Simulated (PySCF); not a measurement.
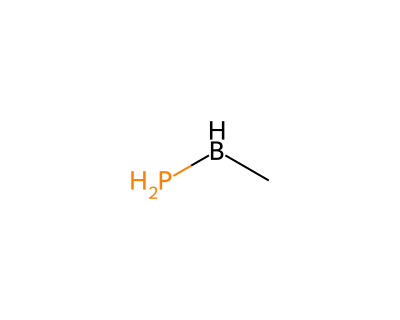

Simulated data, not a measurement (program: PySCF).

2D structure.

Q: Transcribe the drawing into SMILES.

A: CBP

Q: What is the molecular formula?

A: CH6BP.

Q: An optimisation with PBE0-D3(BJ)/def2-SVP gave a structure of which point group?

A: C1.

Cost: the PBE0-D3(BJ)/def2-SVP geometry optimisation behind this (9 atoms in its input) took 12 s on one thread (processor not recorded).
